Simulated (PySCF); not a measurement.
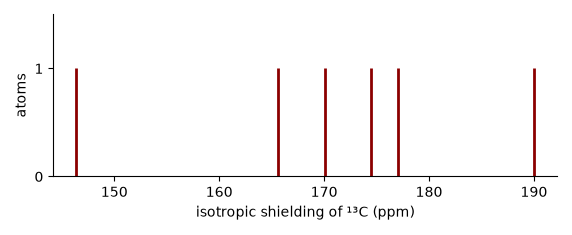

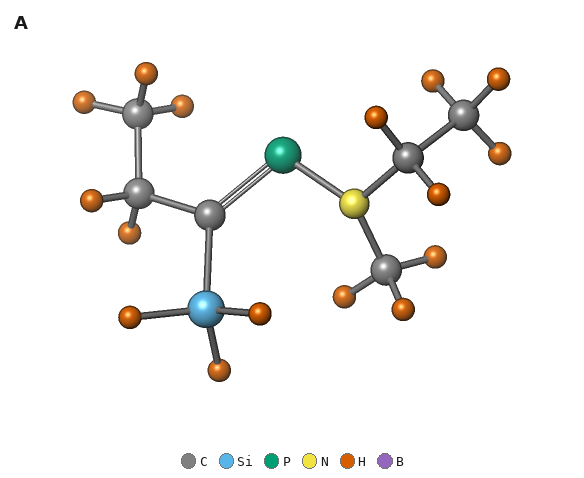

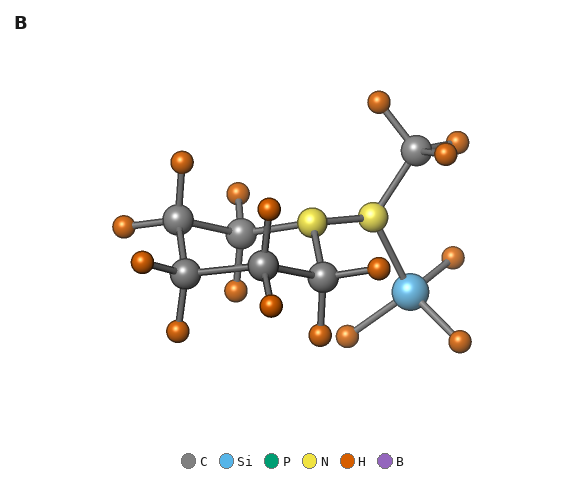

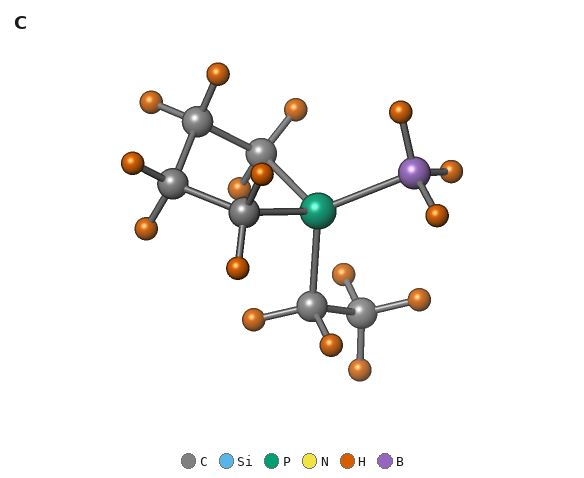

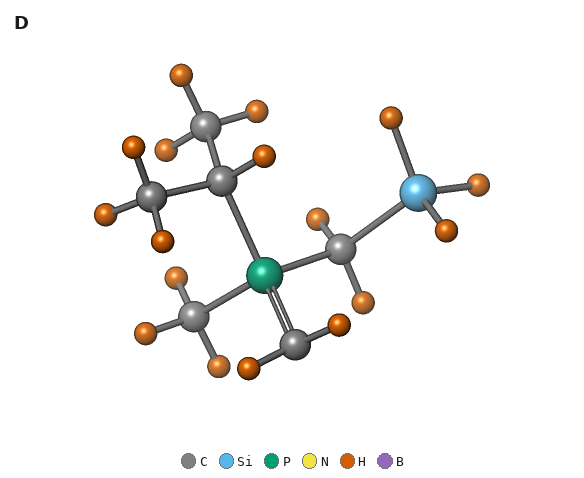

The sticks are computed shieldings of one of the molecules, for one fixed geometry (GFN2-xTB) with near-equal lines merged to their mean. Low shielding means a high chemical shift. Method: GIAO PBE0/pcSseg-1 NMR shielding, non-relativistic, gas phase (PySCF 2.14.0).

Match the spectrum to a structure.

Answer. D, `C=[P@](C)(C[SiH3])C(C)C`. Its 6 C atoms give lines at 146.4, 165.6, 170.1, 174.4, 177.1, 190.0 ppm.

The geometry is semi-empirical. Around B, P, Si such bond lengths and angles can be off by a tenth of an ångström or more and by several degrees, and values that hang on the shape move with them.

Time and hardware: 4 timed runs behind this (PBE0/pcSseg-1 NMR shielding; inputs of 24 to 25 atoms) needed 46 to 74 s of wall time each, on one thread of Arm Neoverse V1 or Arm Neoverse V2. The hosts were shared with other jobs, which can slow a run.
